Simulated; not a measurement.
## Geometry relaxation of SbH₂Cl

- system: SbH₂Cl, SMILES [Cl][SbH2]
- method: RHF-MP2, frozen core/def2-TZVP

Figures and captions count atoms from 1; the log counts them from 0 in places.

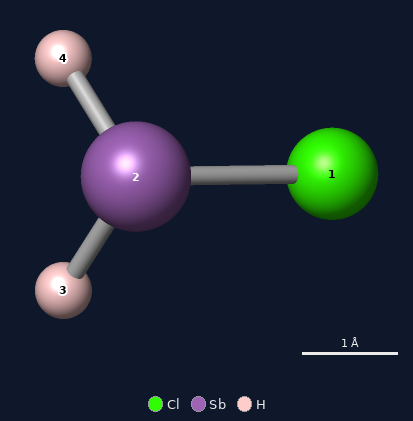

Fig. 1: The input geometry (ball-and-stick view, seen on its broad side; atoms are numbered from 1 in the order of the input). Sticks mark near contacts.

Input
```yaml
crystal:
  periodic: [false, false, false]
  atoms:
    - { symbol: Cl, position_ang: [-1.830533, 0.294955, -0.652617] }
    - { symbol: Sb, position_ang: [0.503236, -0.278908, -0.592277] }
    - { symbol: H, position_ang: [0.400164, -1.191829, 0.888418] }
    - { symbol: H, position_ang: [0.982733, 1.115482, 0.336176] }
basis:
  gaussian: { orbitals: def2-TZVP }
hamiltonian:
  xc: hf
output:
  forces: true
correlation:
  method: mp2
relax:
  f_tol: 0.003
  max_steps: 120
```

Launched with:
```bash
dft run input.yaml --threads 1 --pin off --max-ram 2560MiB --backend cpu --events-out ev --progress --plain --runs-dir out
```

The program's output
```
The last accepted step is kept in [file] (removed where the run ends without a failure and the disk answers)
Engine: dft, aarch64-unknown-linux-gnu
Functional definition: HF
  exchange = exact_x
  correlation = 0
these checks for a lower state are left out or cut short: cluster_reference
863 factors; integrals over basis functions are off by at most 2.5e-4 eV
mean field evaluation 1: about -19045.8262 eV, gradient 1.4e1 eV
mean field evaluation 2: about -19045.9350 eV, gradient 1.5e1 eV
mean field evaluation 4: about -19046.7592 eV, gradient 1.6e0 eV
mean field evaluation 8: about -19046.7770 eV, gradient 1.2e-1 eV
mean field -19046.77719305 eV, -699.9561514752 hartree, gradient 3.5e-6 eV, S^2 0.000000; 0 other end points of the search recorded, 0 dependent functions left out
9 core orbitals not correlated: weight in the atoms' cores, before any rotation towards them, 1.000 or more for the frozen orbitals, at most 0.000 for the correlated occupied ones
reference -19046.77719305 eV, -699.9561514752 hartree; 12, 12 occupied and 78, 78 virtual orbitals, 863 factors
second order -14.44142544 eV of doubles, -0.00000000 eV of singles
the calculation of the forces begins
mean field evaluation 16: about -19046.7772 eV, gradient 3.5e-6 eV
relax step   1: F+E_penalty+E_count = -19061.21861849 eV  Δ(F+E_penalty+E_count) = +0.000e0 eV  max|allowed force component| = 9.563e-1 eV/Å  Δτ_max = 0.0000 Å  (57 SCF iters, accepted)
these checks for a lower state are left out or cut short: starts, cluster_reference, orbital_swaps, neighbouring_geometries, increment
863 factors; integrals over basis functions are off by at most 2.6e-4 eV
mean field -19046.77126158 eV, -699.9559334977 hartree, gradient 9.7e-7 eV, S^2 0.000000; 0 other end points of the search recorded, 0 dependent functions left out
9 core orbitals not correlated: weight in the atoms' cores, before any rotation towards them, 1.000 or more for the frozen orbitals, at most 0.000 for the correlated occupied ones
reference -19046.77126158 eV, -699.9559334977 hartree; 12, 12 occupied and 78, 78 virtual orbitals, 863 factors
second order -14.47009372 eV of doubles, -0.00000000 eV of singles
the calculation of the forces begins
relax step   2: F+E_penalty+E_count = -19061.24135529 eV  Δ(F+E_penalty+E_count) = -2.274e-2 eV  max|allowed force component| = 8.006e-1 eV/Å  Δτ_max = 0.1240 Å  (58 SCF iters, accepted)
these checks for a lower state are left out or cut short: starts, cluster_reference, orbital_swaps, neighbouring_geometries, increment
863 factors; integrals over basis functions are off by at most 2.4e-4 eV
mean field evaluation 32: about -19046.8236 eV, gradient 1.1e0 eV
mean field -19046.82730069 eV, -699.9579928972 hartree, gradient 1.1e-6 eV, S^2 0.000000; 0 other end points of the search recorded, 0 dependent functions left out
9 core orbitals not correlated: weight in the atoms' cores, before any rotation towards them, 1.000 or more for the frozen orbitals, at most 0.000 for the correlated occupied ones
reference -19046.82730069 eV, -699.9579928972 hartree; 12, 12 occupied and 78, 78 virtual orbitals, 863 factors
second order -14.45382746 eV of doubles, -0.00000000 eV of singles
the calculation of the forces begins
relax step   3: F+E_penalty+E_count = -19061.28112815 eV  Δ(F+E_penalty+E_count) = -3.977e-2 eV  max|allowed force component| = 1.004e-1 eV/Å  Δτ_max = 0.0641 Å  (58 SCF iters, accepted)
these checks for a lower state are left out or cut short: starts, cluster_reference, orbital_swaps, neighbouring_geometries, increment
863 factors; integrals over basis functions are off by at most 2.3e-4 eV
mean field -19046.82630408 eV, -699.9579562724 hartree, gradient 2.8e-6 eV, S^2 0.000000; 0 other end points of the search recorded, 0 dependent functions left out
9 core orbitals not correlated: weight in the atoms' cores, before any rotation towards them, 1.000 or more for the frozen orbitals, at most 0.000 for the correlated occupied ones
reference -19046.82630408 eV, -699.9579562724 hartree; 12, 12 occupied and 78, 78 virtual orbitals, 863 factors
second order -14.45511629 eV of doubles, -0.00000000 eV of singles
the calculation of the forces begins
relax step   4: F+E_penalty+E_count = -19061.28142037 eV  Δ(F+E_penalty+E_count) = -2.922e-4 eV  max|allowed force component| = 1.247e-2 eV/Å  Δτ_max = 0.0053 Å  (43 SCF iters, accepted)
these checks for a lower state are left out or cut short: starts, cluster_reference, orbital_swaps, neighbouring_geometries, increment
863 factors; integrals over basis functions are off by at most 2.3e-4 eV
mean field -19046.82659309 eV, -699.9579668932 hartree, gradient 7.3e-6 eV, S^2 0.000000; 0 other end points of the search recorded, 0 dependent functions left out
9 core orbitals not correlated: weight in the atoms' cores, before any rotation towards them, 1.000 or more for the frozen orbitals, at most 0.000 for the correlated occupied ones
reference -19046.82659309 eV, -699.9579668932 hartree; 12, 12 occupied and 78, 78 virtual orbitals, 863 factors
second order -14.45484212 eV of doubles, -0.00000000 eV of singles
the calculation of the forces begins
relax step   5: F+E_penalty+E_count = -19061.28143521 eV  Δ(F+E_penalty+E_count) = -1.484e-5 eV  max|allowed force component| = 1.791e-3 eV/Å  Δτ_max = 0.0012 Å  (38 SCF iters, accepted)
these checks for a lower state are left out or cut short: cluster_reference
863 factors; integrals over basis functions are off by at most 2.3e-4 eV
mean field evaluation 64: about -19046.0369 eV, gradient 1.4e1 eV
```

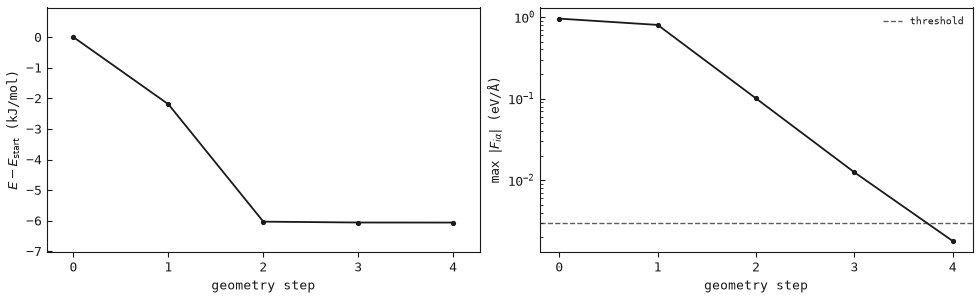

Fig. 2: Progress of the relaxation, step by step (the first geometry is step 0 here and step 1 in the log).

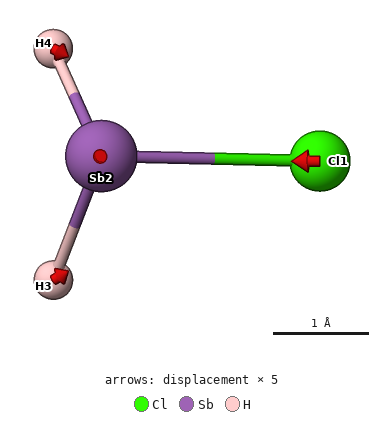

Fig. 3: The starting structure with the displacements as red arrows, magnified 5 times (ball-and-stick view, seen at a tilt). The two geometries are laid on each other by the best rigid fit. After 4 geometry steps the energy has fallen by 6.06 kJ/mol. Largest force component: 0.96 eV/Å at the start, 0.0018 eV/Å at the end. Cl1 moves most after the best rigid fit: 0.063 Å. By element the largest moves are Cl 0.063 Å, H 0.042 Å, Sb 0.025 Å. Distances before and after: Cl1–Sb2 2.404 → 2.345 Å, Sb2–H3 1.743 → 1.692 Å. (Atoms are counted from 1 in the order of the input.)

```
mean field -19046.82659309 eV, -699.9579668932 hartree, gradient 7.3e-6 eV, S^2 0.000000; 1 other end points of the search recorded, 0 dependent functions left out
9 core orbitals not correlated: weight in the atoms' cores, before any rotation towards them, 1.000 or more for the frozen orbitals, at most 0.000 for the correlated occupied ones
reference -19046.82659309 eV, -699.9579668932 hartree; 12, 12 occupied and 78, 78 virtual orbitals, 863 factors
second order -14.45484212 eV of doubles, -0.00000000 eV of singles
the calculation of the forces begins
Total energy: -19061.28143521 eV, -700.4891725434 hartree
Atom 0 at    -1.774068     0.287220    -0.626509 Å, force     0.000705    -0.000292    -0.000476 eV/Å
Atom 1 at     0.502527    -0.273128    -0.568162 Å, force    -0.001791     0.000371    -0.000334 eV/Å
Atom 2 at     0.377052    -1.172965     0.859057 Å, force     0.000509    -0.000171     0.000436 eV/Å
Atom 3 at     0.950090     1.098573     0.315314 Å, force     0.000576     0.000092     0.000374 eV/Å
Dipole moment:     0.499249    -0.125118     0.003456 e Å
Checks for a lower state left out: cluster_reference
```

Trajectory as extended XYZ (Å, eV, eV/Å), 5 frames, from step=1 to step=5
```
4
Properties=species:S:1:pos:R:3:forces:R:3 step=1 energy=-19061.21862
Cl   -1.8305    0.2950   -0.6526    0.7596  -0.1753   0.0648
Sb    0.5032   -0.2789   -0.5923   -0.5125   0.3564   0.9563
H     0.4002   -1.1918    0.8884   -0.0136   0.3425  -0.6146
H     0.9827    1.1155    0.3362   -0.2335  -0.5236  -0.4064
4
Properties=species:S:1:pos:R:3:forces:R:3 step=2 energy=-19061.24135
Cl   -1.7234    0.2832   -0.5912   -0.5068   0.0961  -0.1288
Sb    0.5252   -0.2750   -0.5513    0.1798  -0.2340  -0.8006
H     0.3423   -1.1635    0.8315    0.0661  -0.3138   0.5573
H     0.9115    1.0951    0.2907    0.2609   0.4517   0.3720
4
Properties=species:S:1:pos:R:3:forces:R:3 step=3 energy=-19061.28113
Cl   -1.7759    0.2874   -0.6277    0.0274  -0.0048   0.0087
Sb    0.5025   -0.2721   -0.5640   -0.0244  -0.0174  -0.1004
H     0.3779   -1.1740    0.8577   -0.0089  -0.0184   0.0531
H     0.9512    1.0984    0.3138    0.0059   0.0406   0.0385
4
Properties=species:S:1:pos:R:3:forces:R:3 step=4 energy=-19061.28142
Cl   -1.7738    0.2873   -0.6260    0.0063  -0.0025  -0.0036
Sb    0.5033   -0.2735   -0.5690   -0.0124   0.0062   0.0125
H     0.3767   -1.1722    0.8591    0.0031  -0.0016  -0.0045
H     0.9494    1.0982    0.3156    0.0030  -0.0021  -0.0044
4
Properties=species:S:1:pos:R:3:forces:R:3 step=5 energy=-19061.28144
Cl   -1.7741    0.2872   -0.6265    0.0007  -0.0003  -0.0005
Sb    0.5025   -0.2731   -0.5682   -0.0018   0.0004  -0.0003
H     0.3771   -1.1730    0.8591    0.0005  -0.0002   0.0004
H     0.9501    1.0986    0.3153    0.0006   0.0001   0.0004
```

Results in brief

| quantity | value |
| --- | --- |
| outcome | converged |
| total energy | −19061.2814 eV |
| mean-field energy | −19046.8266 eV |
| largest force (length of the vector) at the end | 0.002 eV/Å |
| hardware | 1 thread of Arm Neoverse N1, 98 GiB of memory available, shared host |
| wall time | 39 s |
| peak memory | 0.21 GiB |
